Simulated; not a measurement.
A series of calculations on C2H6BNSi

Part 1: Relaxation

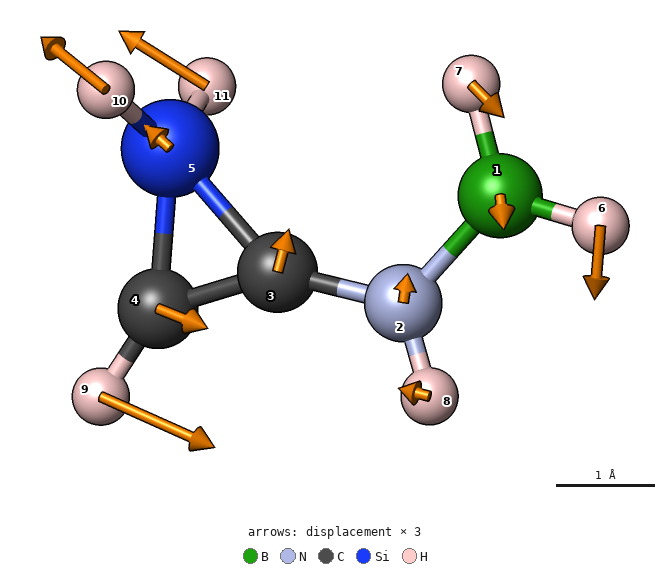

This is a relaxation of C2H6BNSi. The starting structure is drawn; orange arrows show the displacements, magnified 3 times. The two geometries are superimposed by the best rigid fit.

Style: ball-and-stick. Shown at a tilt.

The run was meant to prepare an end point of a later path (torsion) calculation, from a guessed geometry; whether the relaxed structure still is that end point isn't judged here.

Level of theory: RKS PBE0-D4/STO-3G. Settings: no spin polarisation; force threshold 0.015 eV/Å; at most 40 steps.

### Atoms of which element are displaced furthest, and by how much?

Hydrogen: up to 0.46 Å, against 0.21 Å for carbon.

### What happened in the run?

The atom that moves furthest after the best rigid fit is H9 (0.46 Å). Largest moves by element: H 0.46 Å, C 0.21 Å, B 0.13 Å, Si 0.13 Å, N 0.11 Å. Near-neighbour distances that change, for instance: C4–Si5 1.653 → 1.801 Å, B1–N2 1.534 → 1.394 Å, C3–C4 1.414 → 1.336 Å, C3–Si5 1.749 → 1.796 Å. Bond angles that change, for instance: H10–Si5–H11 128.2° → 112.8°, N2–C3–C4 151.7° → 138.8°, C3–Si5–H10 111.7° → 120.6°. Over 7 geometry steps the energy falls by 1.514 eV. The largest force component goes from 5.2 to 0.013 eV/Å. The run took 17 s on 1 thread of Intel(R) Xeon(R) Platinum 8488C (Sapphire Rapids), on a shared host, peak memory 0.17 GiB.

Limits of the set-up: STO-3G is a minimal basis, so the numbers are rough.

Part 2: Relaxation

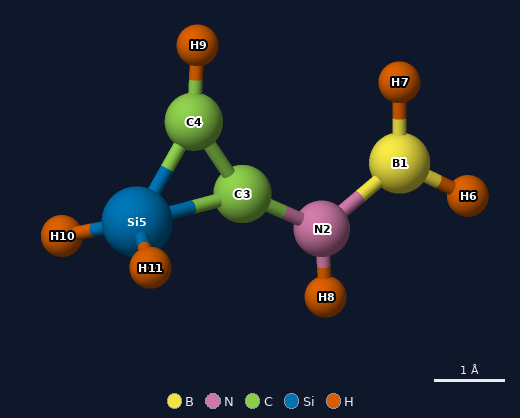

This is the input geometry for a relaxation of C₂H₆BNSi. The picture is a ball-and-stick view, seen at a tilt.

The run was meant to prepare an end point of a later path (torsion) calculation, from a guessed geometry; whether the relaxed structure still is that end point isn't judged here.

Method: RKS PBE0-D4/STO-3G.

Input
```yaml
crystal:
  periodic: [false, false, false]
  atoms:
    - { symbol: B, position_ang: [0.2547, 0.8866, 1.9055] }
    - { symbol: "N", position_ang: [-0.6782, -0.0161, 1.0889] }
    - { symbol: C, position_ang: [-0.3841, -0.3479, -0.2701] }
    - { symbol: C, position_ang: [0.37462, -0.19285, -1.45266] }
    - { symbol: Si, position_ang: [-0.90427, -1.21106, -1.69996] }
    - { symbol: H, position_ang: [-0.0788, 1.214, 3.0072] }
    - { symbol: H, position_ang: [1.2034, 1.4047, 1.414] }
    - { symbol: H, position_ang: [-1.4893, -0.4038, 1.524] }
    - { symbol: H, position_ang: [1.30444, 0.28505, -1.80839] }
    - { symbol: H, position_ang: [-0.6034, -2.63494, -1.60847] }
    - { symbol: H, position_ang: [-2.02703, -0.56693, -2.37613] }
basis:
  gaussian: { orbitals: STO-3G }
hamiltonian:
  xc: pbe0
  dispersion: d4
relax:
  f_tol: 0.015
  max_steps: 40
output:
  orbitals: {}
```

Launched with:
```bash
dft run input.yaml --threads 1 --pin off --max-ram 2048MiB --backend cpu --events-out ev --progress --plain --runs-dir out
```

Question: Predict the outcome.

Answer: The atom that moves furthest after the best rigid fit is H9 (0.37 Å). Largest moves by element: H 0.37 Å, C 0.20 Å, N 0.13 Å, B 0.09 Å, Si 0.05 Å. Among the contacts that change: C4–Si5 1.653 → 1.799 Å, B1–N2 1.534 → 1.395 Å, C3–C4 1.414 → 1.336 Å, C3–Si5 1.749 → 1.798 Å. Bond angles that change, for instance: H10–Si5–H11 128.2° → 112.5°, N2–C3–C4 151.7° → 138.3°, C3–Si5–H10 111.7° → 120.6°. Over 6 geometry steps the energy falls by 148.6 kJ/mol. Largest force component: 6.6 eV/Å at the start, 0.011 eV/Å at the end. Cost: 17 s on 1 thread of Intel(R) Xeon(R) Platinum 8488C (Sapphire Rapids), with other jobs on the host, peak memory 0.17 GiB.

Final geometry:

```xyz
11

B     0.2573    0.9192    1.8259
N    -0.5894    0.0705    1.1120
C    -0.4396   -0.3394   -0.2476
C     0.4042   -0.1368   -1.2635
Si   -0.9389   -1.2434   -1.7194
H    -0.0086    1.1560    2.9404
H     1.1987    1.3642    1.2949
H    -1.4323   -0.3348    1.5717
H     1.3177    0.4218   -1.4662
H    -0.7436   -2.6720   -1.8065
H    -2.0534   -0.7887   -2.5178
```

After the run, drawn alike:

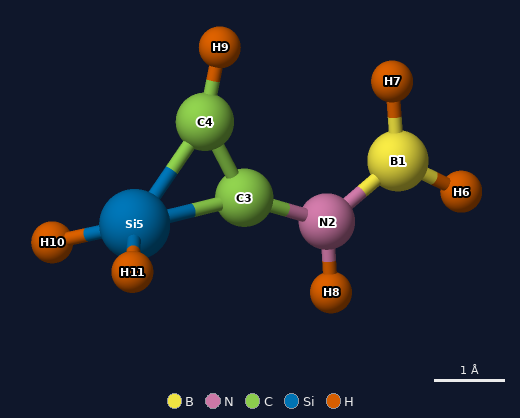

Limits of the set-up: STO-3G is a minimal basis, so the numbers are rough.

Part 3: Path

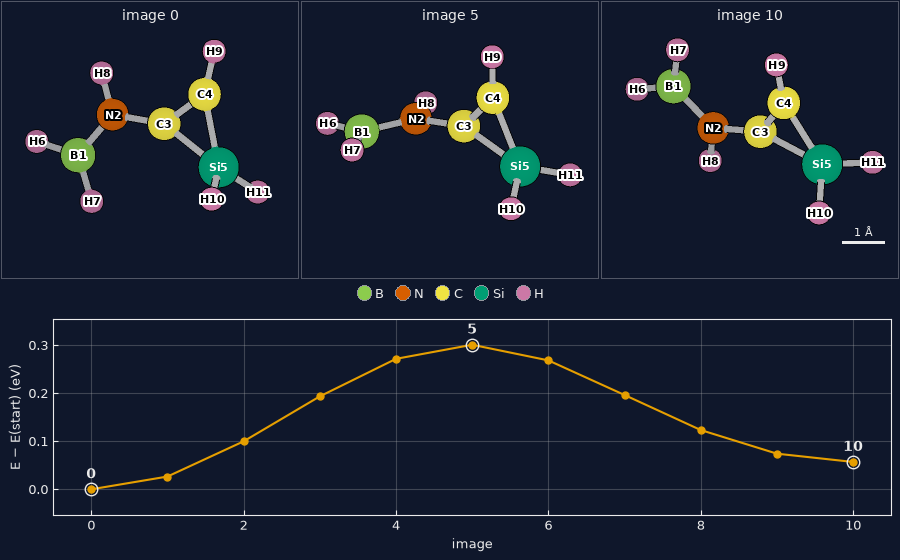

NEB run on C2H6BNSi. Images are numbered from 0 (start) to 10 (end). A ball-and-stick model, seen at a tilt.

Computed with RKS PBE0-D4/STO-3G. Settings: 9 movable images; climbing image; force threshold 0.05 eV/Å; iteration limit 47; starting path through a guess of the saddle point.

Question: What happens along the path, and what is the barrier?

Answer: The motion is a rotation about the N2–C3 bond by about 180°. No bond forms or breaks between the ends. Forward barrier 0.30 eV, backward barrier 0.24 eV, with image 5 at the top; the reaction energy is +0.06 eV. The band is converged.

Limits of the set-up: STO-3G is a minimal basis, so the numbers are rough.

Cost: 3.3 min on 1 thread of Intel(R) Xeon(R) Platinum 8488C (Sapphire Rapids), with other jobs on the host, peak memory 0.2 GiB.
